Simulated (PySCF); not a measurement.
**C₂H₇Al₃F₅O (doublet): density, localisation and related maps**

Input

```
{"job": {"kind": "inter", "xc": "PBE0", "basis": "def2-SVP", "disp": "d3bj", "pairs": false}, "charge": 0, "multiplicity": 2, "parts": [{"atoms": "0-16", "charge": 0, "multiplicity": 1}, {"atoms": "17-17", "charge": 0, "multiplicity": 2}]}
F     -0.796138    -1.282825    -3.676917
Al    -0.565588    -0.162876    -2.499218
F     -0.588543    -1.043108    -0.930436
F      1.031683     0.491605    -2.536085
Al     1.866911     1.528286    -1.224831
F      1.412033     3.034593    -1.706392
O      0.982434     0.902073     0.087084
Al    -0.169473    -0.157537     0.596025
C      0.387665    -1.694250     1.833614
C     -1.965238     0.540924     1.275625
F      3.414373     0.975944    -1.314391
H      0.614332    -1.255376     2.799702
H     -0.436957    -2.397561     1.900537
H      1.274344    -2.158335     1.405519
H     -1.786738     1.113065     2.180247
H     -2.370382     1.178992     0.491151
H     -2.618638    -0.304502     1.468374
H     -1.521219     0.980293    -2.219358
```

Command:

```sh
OMP_NUM_THREADS=1 python cluster_run.py task.json out
```

Geometry: GFN2-xTB.

Theory: PySCF 2.14.0, PBE0-D3(BJ)/def2-SVP, SCF density, gas phase.

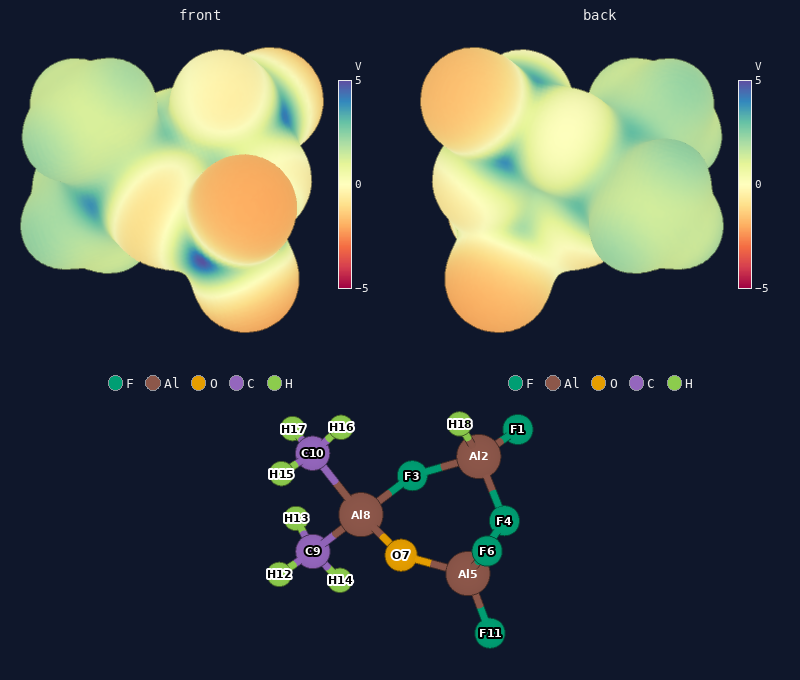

Figure 1. The molecular electrostatic potential painted on the density surface at 0.004 e/bohr³, seen from the front and from behind; the colour scale runs from red (negative) to blue (positive). The bare structure is drawn below in the same view.

> Where is the surface potential most negative and most positive?

The most negative region (about −2.0 V) lies over F6 and F11, the most positive (about +4.1 V) over Al2 and Al5.

> How polar is the molecule by this calculation?

Its dipole moment is 8.54 D.

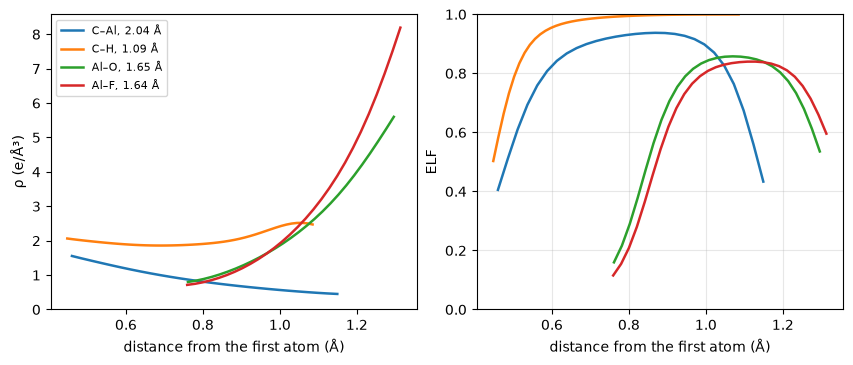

Figure 2. Total electron density and ELF along straight lines between neighbouring atoms. The curves leave out the atomic cores.

> Compare the contacts.

C–Al (2.04 Å): ρ at the midpoint is about 0.55 e/Å³; the ELF peaks at about 0.95 between the atoms, as expected for a shared but strongly polarised pair.
C–H (1.09 Å): ρ at the midpoint is about 1.9 e/Å³; the ELF climbs to about 1 towards the hydrogen, as it does in any bond to H: an ordinary covalent bond to hydrogen.
Al–O (1.65 Å): the density is about 0.95 e/Å³ at the midpoint; the ELF peaks at about 0.85 in the valence shell of O, 0.6 Å from its nucleus, and is about 0.40 at the midpoint.
Al–F (1.64 Å): ρ is about 0.85 e/Å³ halfway; the ELF peaks at about 0.85 in the valence shell of F, 0.5 Å from its nucleus, and is about 0.30 at the midpoint.

Cost: the PySCF run behind this (18 atoms in its input) took 2.5 min of wall time on one thread of Arm Neoverse V1, with a peak memory of 0.71 GiB. The host was shared with other jobs.
